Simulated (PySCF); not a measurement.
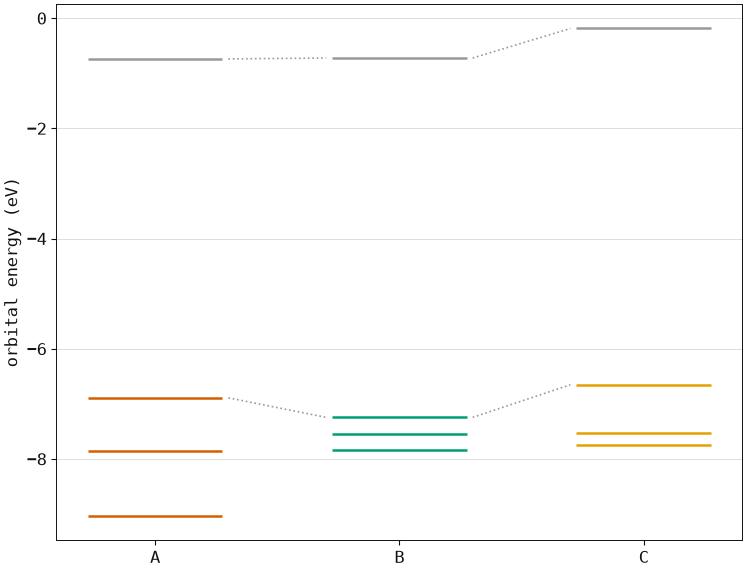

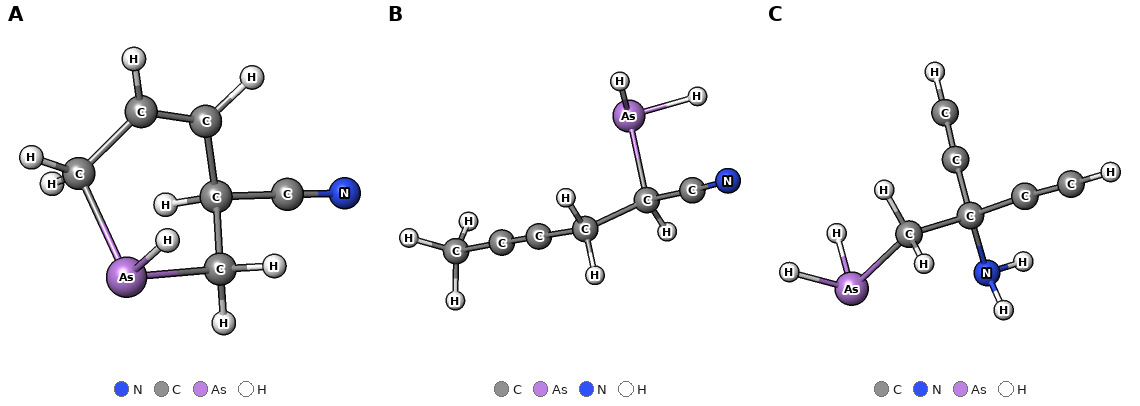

Related molecules: A is C₆H₈AsN, SMILES N#C[C@@H]1C=CC[AsH]C1; B is C₆H₈AsN, SMILES CC#CC[C@@H]([AsH2])C#N; C is C₆H₈AsN, SMILES C#CC(N)(C#C)C[AsH2]. Frontier orbital energies, B3LYP/def2-SVPD with PySCF, at a GFN2-xTB geometry (no frequency check); drawn are at most three filled levels and, in grey, the LUMO with any level within 0.03 eV of it; dotted lines join the HOMOs and the LUMOs.

> What does the change do to the frontier levels?

From A to B the HOMO falls by 0.35 eV and the LUMO hardly moves, so the separation goes from 6.15 to 6.52 eV. From A to C the HOMO rises by 0.24 eV and the LUMO rises by 0.55 eV, so the separation goes from 6.15 to 6.47 eV.

Caveats, for all or some of the runs: one conformer of a flexible molecule; the tight-binding geometry is rougher than a DFT one and adds to the error.

Run times: 3 timed runs behind this (TDDFT B3LYP/def2-SVPD; inputs of 16 atoms) took 71 to 82 s of wall time each, on one thread of Arm Neoverse V1. The hosts were shared with other jobs.
